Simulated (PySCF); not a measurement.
# SiClF: geometry relaxation

The run: geometry relaxation of SiClF, multiplicity 3, SMILES F[Si]Cl. Method and program: PBE0-D3(BJ)/def2-SVP geometry optimisation, gas phase (PySCF 2.14.0).

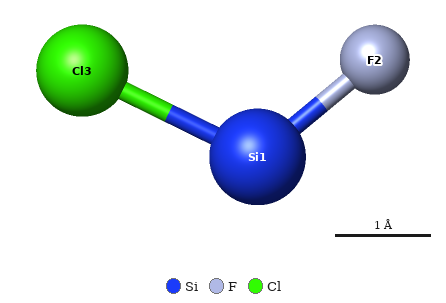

Figure 1. The starting structure (ball-and-stick view, seen on its broad side; atoms are numbered from 1 in the order of the input). Bond lengths as drawn: Cl–Si 2.06 Å and F–Si 1.61 Å.

The input:
```
{"job": {"xc": "PBE0", "basis": "def2-SVP", "d3": "d3bj", "grid": 2, "kind": "geom", "shake": 0.01}, "charge": 0, "multiplicity": 3}
Si    -0.463650    -0.321449    -0.392394
F      0.880407    -1.193253    -0.210053
Cl    -0.422225     1.482299     0.595820
```

The first line tells a small driver script what to run in PySCF; the rest is the geometry in Å.

Run on 1 CPU thread, shared host.

Command:
```bash
OMP_NUM_THREADS=1 python <driver script> task.json out
```

Output:
```
step   0  E = -848.82958328  max force = 0.009168
step   1  E = -848.82945216  max force = 0.004637
step   2  E = -848.82984310  max force = 0.002224
step   3  E = -848.83001715  max force = 0.000679
step   4  E = -848.83001883  max force = 0.000247
optimisation converged
```

Trajectory as extended XYZ (Å, eV, eV/Å), 5 frames, from step=0 to step=4:
```
3
Properties=species:S:1:pos:R:3:forces:R:3 step=0 energy=-23097.82946
Si   -0.4637   -0.3215   -0.3924   -0.3771   0.3129  -0.0152
F     0.8804   -1.1932   -0.2100    0.4715  -0.4361  -0.0076
Cl   -0.4222    1.4823    0.5958   -0.0943   0.1232   0.0228
3
Properties=species:S:1:pos:R:3:forces:R:3 step=1 energy=-23097.82589
Si   -0.4818   -0.3703   -0.0878   -0.0610  -0.1707  -0.0733
F     0.8056   -1.1367   -0.7497   -0.0773   0.2384   0.1363
Cl   -0.3292    1.4747    0.8309    0.1383  -0.0677  -0.0630
3
Properties=species:S:1:pos:R:3:forces:R:3 step=2 energy=-23097.83653
Si   -0.5010   -0.3800   -0.0888   -0.0712  -0.0837  -0.0272
F     0.8046   -1.1148   -0.7391   -0.0081   0.1143   0.0609
Cl   -0.3090    1.4624    0.8213    0.0793  -0.0306  -0.0337
3
Properties=species:S:1:pos:R:3:forces:R:3 step=3 energy=-23097.84126
Si   -0.5265   -0.3929   -0.0898   -0.0292   0.0063   0.0092
F     0.8046   -1.0864   -0.7235    0.0349  -0.0216  -0.0151
Cl   -0.2836    1.4469    0.8067   -0.0057   0.0152   0.0059
3
Properties=species:S:1:pos:R:3:forces:R:3 step=4 energy=-23097.84131
Si   -0.5250   -0.3928   -0.0899   -0.0106  -0.0009   0.0016
F     0.8067   -1.0879   -0.7232    0.0127  -0.0036  -0.0014
Cl   -0.2871    1.4484    0.8065   -0.0021   0.0044  -0.0003
```

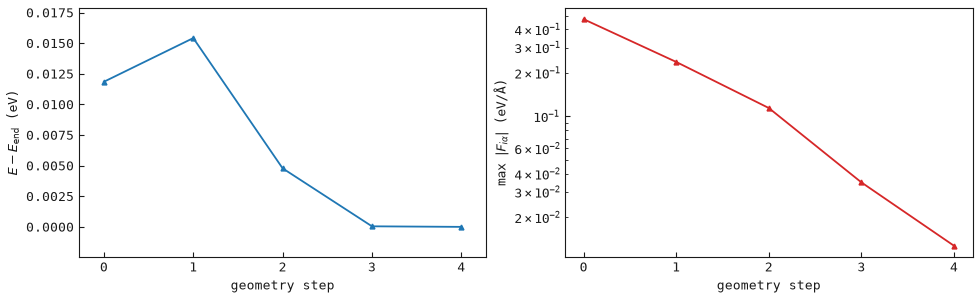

Figure 2. Progress of the relaxation, step by step (steps are counted from 0).

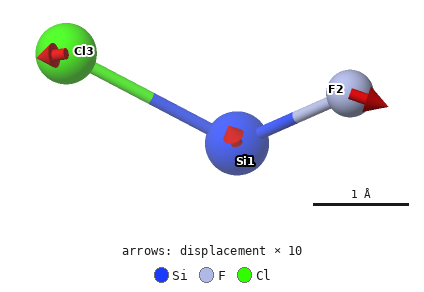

Figure 3. The starting structure with the displacements as red arrows, magnified 10 times (ball-and-stick view, seen at a tilt). The two geometries are laid on each other by the best rigid fit. The largest move after the best rigid fit is that of F2, 0.043 Å. Largest moves by element: F 0.043 Å, Cl 0.036 Å, Si 0.026 Å. Among the contacts that change: Si1–F2 1.612 → 1.630 Å, Si1–Cl3 2.057 → 2.062 Å. Among the angles that change: F2–Si1–Cl3 113.8° → 117.1°. After 4 geometry steps the energy has fallen by 0.012 eV. The largest force component goes from 0.47 to 0.013 eV/Å. (Atoms are counted from 1 in the order of the input.)

Results in brief:

```json
{"quantity": "outcome", "value": "converged"}
{"quantity": "total energy", "value": "−848.830019 hartree"}
{"quantity": "⟨S²⟩", "value": "2.002"}
{"quantity": "dipole moment", "value": "1.34 D"}
{"quantity": "point group", "value": "Cs"}
{"quantity": "wall time", "value": "6.5 s"}
{"quantity": "peak memory", "value": "0.28 GiB"}
```

Hardware used: one thread of Arm Neoverse V2. The machine was shared with other jobs.
